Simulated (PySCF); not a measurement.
C7H6NO (SMILES CC(=O)c1cc[c]cn1) (doublet)

```xyz
15

C    -2.2017    1.0413   -0.1542
C    -1.4624   -0.0664    0.5372
O    -1.9692   -0.8164    1.3365
C    -0.0179   -0.1854    0.1624
C     0.7703   -1.1790    0.7381
C     2.1059   -1.2373    0.3474
C     2.5496   -0.3229   -0.5681
C     1.7228    0.6349   -1.1018
N     0.4580    0.6789   -0.7214
H    -2.1481    0.8924   -1.2302
H    -1.7192    1.9901    0.0688
H    -3.2379    1.0602    0.1718
H     0.3451   -1.8655    1.4547
H     2.7625   -1.9883    0.7630
H     2.0379    1.3713   -1.8259
```

Geometry: GFN2-xTB.

The calculation used PySCF, UKS B3LYP, pcH-1 on C H N O, non-relativistic, mean-field spin-orbit, GIAO.

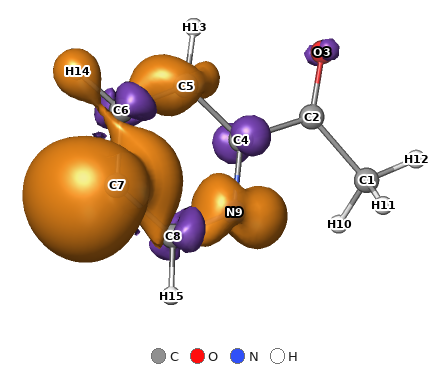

Figure 1. Isosurfaces of the spin density (α minus β) at +0.015 (orange) and −0.015 e/Å³ (purple), seen at an oblique angle.

**Which atoms carry the spin?**

The unpaired spin (1 electron) lies mostly on C7 (about 0.8) and N9 (about 0.1), in electrons by Hirshfeld's partition.

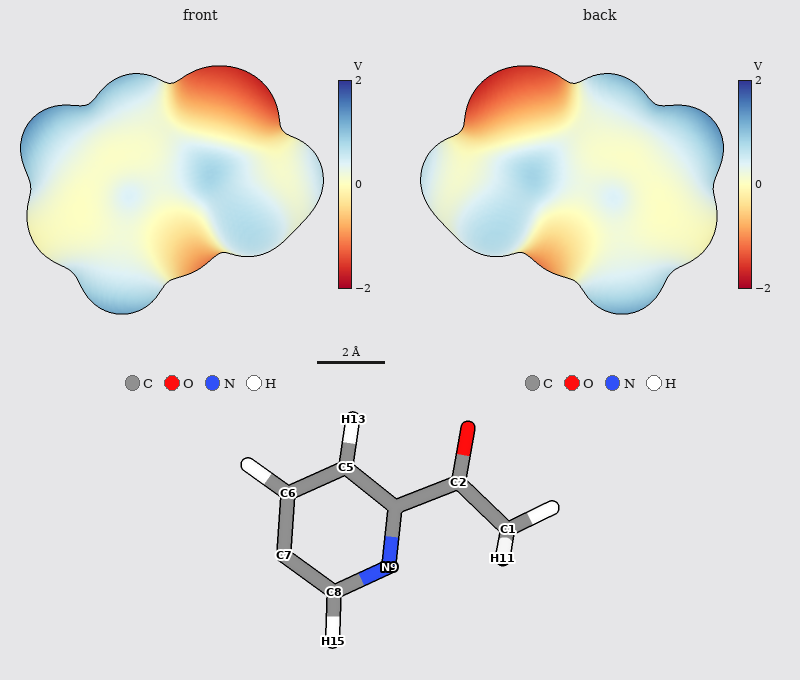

Figure 2. The electrostatic potential painted on the density surface at 0.002 e/bohr³, seen from the front and from behind; the colour scale runs from red (negative) to blue (positive). The bare structure is drawn below in the same view.

**Describe the electrostatic potential map.**

The most negative region (about −1.7 V, or −39 kcal/mol for a unit charge) lies over O3, the most positive (about +1.3 V, or +30 kcal/mol for a unit charge) over H14. O3 is a likely acceptor of a hydrogen bond.

Cost: the PySCF run behind this (15 atoms in its input) took 91 s (wall time) on one thread of Arm Neoverse V1, with a peak memory of 0.98 GiB. The host was shared with other jobs, which can slow a run.
